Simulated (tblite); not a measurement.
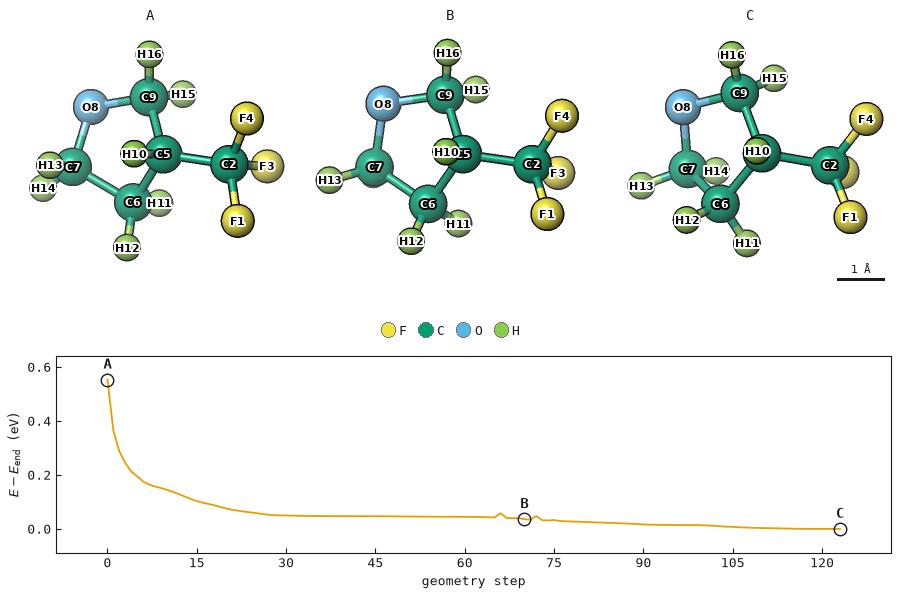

Frames of a relaxation of C5H7F3O, marked on the history of the run. A ball-and-stick model, seen at a tilt.

Method: tblite 0.8.0, GFN2-xTB geometry optimisation, gas phase. 

> What happens along the run?

H14 moves most after the best rigid fit: 1.71 Å. Largest moves by element: H 1.71 Å, F 0.93 Å, C 0.58 Å, O 0.39 Å. Among the contacts that change: C2–F3 1.387 → 1.341 Å, C2–F4 1.385 → 1.343 Å, C2–C5 1.479 → 1.517 Å, C5–C9 1.518 → 1.550 Å. Bond angles that change, for instance: C6–C7–H13 104.6° → 113.6°, C6–C5–H10 104.5° → 112.0°, C5–C6–C7 96.5° → 102.6°. After 123 geometry steps the energy has fallen by 0.553 eV. Cost: 0.71 s on 1 thread of Arm Neoverse V1 (shared host). From step 0 to 70: H13 moves most (0.95 Å), energy −0.517 eV. From step 70 to 123: H14 moves most (0.88 Å), energy −0.036 eV.

```tsv
step	E − E(0), eV
0	0.0000
1	-0.1898
2	-0.2660
3	-0.3087
4	-0.3408
5	-0.3584
6	-0.3776
7	-0.3888
8	-0.3960
9	-0.4018
10	-0.4085
16	-0.4560
22	-0.4859
28	-0.5023
34	-0.5052
40	-0.5059
46	-0.5062
52	-0.5075
58	-0.5082
64	-0.5100
69	-0.5130
75	-0.5201
81	-0.5279
87	-0.5330
93	-0.5383
99	-0.5394
105	-0.5454
111	-0.5505
117	-0.5528
123	-0.5533
```
